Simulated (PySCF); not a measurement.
# NMR shielding calculation, with input and output: C5H11F

- system: C5H11F
- method: GIAO PBE0/pcSseg-1 NMR shielding, non-relativistic, gas phase (PySCF 2.14.0)

The geometry comes from this level: GFN2-xTB. Figures and captions count atoms from 1; the log counts them from 0 in places.

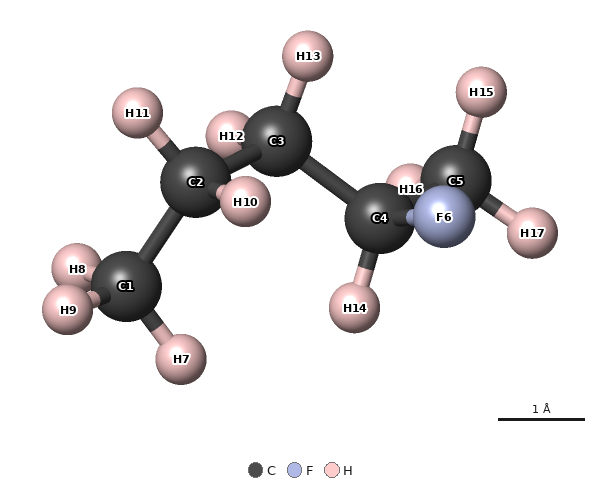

**Figure 1.** The structure as given in the input (ball-and-stick view, seen at a tilt; atoms are numbered from 1 in the order of the input). Bond lengths as drawn: C–C 1.52 to 1.53 Å, C–F 1.39 Å and C–H 1.09 to 1.10 Å.

Input:
```
{"job": {"xc": "PBE0", "basis": "pcSseg-1", "kind": "nmr", "pop": false}, "charge": 0, "multiplicity": 1}
C     -2.179737     0.186120    -0.427463
C     -1.325849    -0.157922     0.787320
C      0.113253     0.349727     0.672002
C      0.959054    -0.457016    -0.309464
C      2.361262     0.108538    -0.476861
F      1.065939    -1.757616     0.163175
H     -1.797785    -0.290401    -1.326698
H     -2.197795     1.262217    -0.589030
H     -3.201175    -0.154120    -0.275278
H     -1.308424    -1.239717     0.931440
H     -1.779988     0.287670     1.674899
H      0.114961     1.393097     0.351959
H      0.593320     0.291578     1.651468
H      0.462411    -0.543831    -1.283767
H      2.848879     0.190487     0.491749
H      2.311273     1.091505    -0.935888
H      2.953402    -0.548285    -1.109473
```

The first line tells a small driver script what to run in PySCF; the rest is the geometry in Å.

Hardware: 1 CPU thread, shared host.

Command:
```bash
OMP_NUM_THREADS=1 python <driver script> task.json out
```

Output:
```
coarse grid: 13336 points
cycle   1  E = -296.5219438182  dE =  3.915e-01  |g| = 5.615e-01  |ddm| = 3.324e+00
cycle   2  E = -296.4966131961  dE =  2.533e-02  |g| = 7.148e-01  |ddm| = 9.108e-01
cycle   3  E = -296.5867112880  dE = -9.010e-02  |g| = 7.062e-02  |ddm| = 5.078e-01
cycle   4  E = -296.5875036877  dE = -7.924e-04  |g| = 2.837e-02  |ddm| = 6.027e-02
cycle   5  E = -296.5876677881  dE = -1.641e-04  |g| = 3.397e-03  |ddm| = 2.300e-02
cycle   6  E = -296.5876698749  dE = -2.087e-06  |g| = 1.254e-03  |ddm| = 3.552e-03
final grid: 126736 points
cycle   7  E = -296.6311869970  dE = -4.456e-05  |g| = 9.831e-03  |ddm| = 2.725e-02
cycle   8  E = -296.6311757896  dE =  1.121e-05  |g| = 1.246e-02  |ddm| = 1.688e-02
cycle   9  E = -296.6312104102  dE = -3.462e-05  |g| = 1.203e-03  |ddm| = 9.099e-03
cycle  10  E = -296.6312106349  dE = -2.248e-07  |g| = 2.212e-04  |ddm| = 9.358e-04
cycle  11  E = -296.6312106423  dE = -7.372e-09  |g| = 4.850e-05  |ddm| = 1.586e-04
cycle  12  E = -296.6312106428  dE = -4.900e-10  |g| = 1.767e-05  |ddm| = 5.395e-05
```

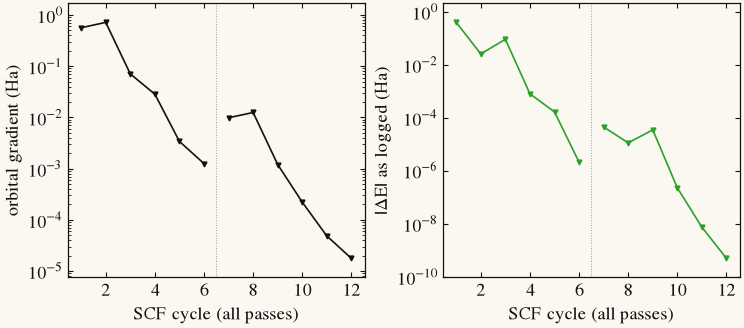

**Figure 2.** Convergence of the self-consistent field: orbital gradient and size of the energy change against the SCF cycle. The dotted line marks the change from a coarse to the final integration grid. The first 6 cycles use a coarse grid, the final grid takes over at cycle 7, and the field converges after 12 cycles in all.

```
converged SCF energy = -296.6312106428

GIAO shielding tensors (ppm)
atom      isotropic    diamagn.    paramagn.     s11        s22        s33       span
  0 C      172.248     247.473     -75.225    156.159    173.389    187.196     31.036
  1 C      166.196     246.964     -80.768    157.633    166.875    174.078     16.445
  2 C      144.214     250.791    -106.577    133.773    138.402    160.465     26.692
  3 C       98.287     244.141    -145.854     59.778     81.076    154.006     94.228
  4 C      162.358     247.628     -85.269    143.841    156.032    187.203     43.362
  5 F      384.226     475.626     -91.400    364.272    389.117    399.288     35.016
  6 H       30.501      30.962      -0.461     25.665     30.168     35.670     10.005
  7 H       31.113      30.183       0.929     27.057     28.933     37.347     10.290
  8 H       30.530      28.289       2.241     25.890     27.646     38.054     12.163
  9 H       29.884      31.190      -1.307     25.272     29.614     34.765      9.493
 10 H       30.268      30.469      -0.201     24.525     29.159     37.121     12.597
 11 H       30.705      33.434      -2.729     26.156     31.232     34.726      8.570
 12 H       29.877      32.397      -2.521     25.466     29.753     34.411      8.945
 13 H       26.873      32.128      -5.255     24.494     26.818     29.308      4.814
 14 H       30.327      29.410       0.917     26.801     28.983     35.197      8.395
 15 H       30.850      29.733       1.116     26.740     28.907     36.901     10.161
 16 H       29.950      28.265       1.685     25.947     27.438     36.465     10.519
```

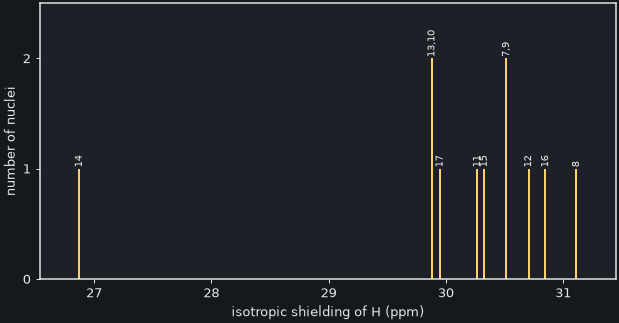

**Figure 3.** Isotropic shieldings of the hydrogen nuclei in this fixed geometry, labelled by atom number; shielding grows to the right, so chemical shift grows to the left. The least shielded is H14 (26.9 ppm), the most shielded H8 (31.1 ppm).

Key numbers:

```csv
quantity,value
outcome,converged
total energy,−296.631211 hartree
HOMO,−8.80 eV
LUMO,1.49 eV
dipole moment,1.75 D
"isotropic shielding, C",98.3 to 172.2 ppm
"isotropic shielding, F",384.2 ppm
"isotropic shielding, H",26.9 to 31.1 ppm
wall time,18 s
peak memory,0.76 GiB
```

Hardware used: one thread of Arm Neoverse V1. The machine was shared with other jobs.
